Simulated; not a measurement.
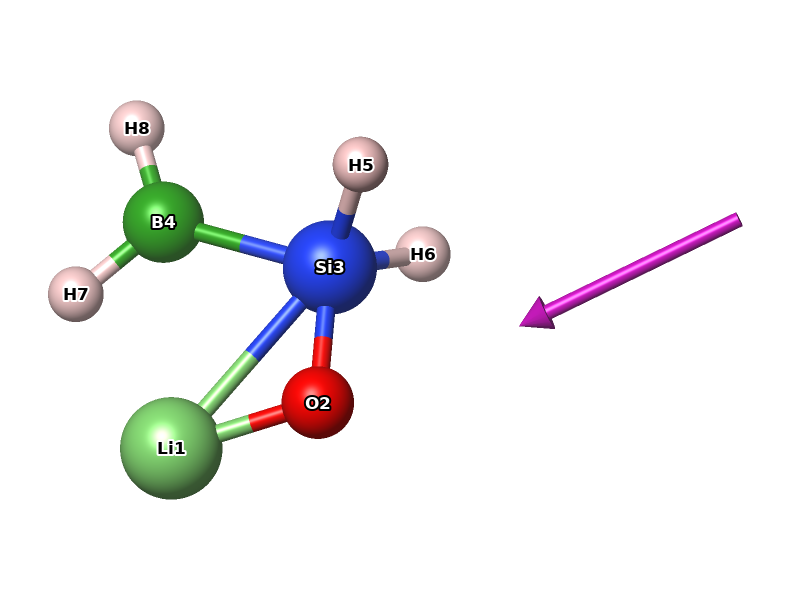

The arrow beside the molecule shows the direction of the dipole moment, from the negative to the positive end (its length means nothing). Computed geometry: PBE0-D4/def2-TZVP optimisation. No frequency run is at hand to confirm it as a minimum. Method: RKS PBE0-D4/def2-TZVP.

### Estimate the dipole moment.

5.58 D; it points from the side of H5, H6 to the side of H7 (the outermost atoms at the two ends).

The PBE0-D4/def2-TZVP run behind this (8 atoms in its input) took 22 s of wall time on 2 threads of Arm Neoverse V2. The host was shared, so the time is rough. The program was a development build.
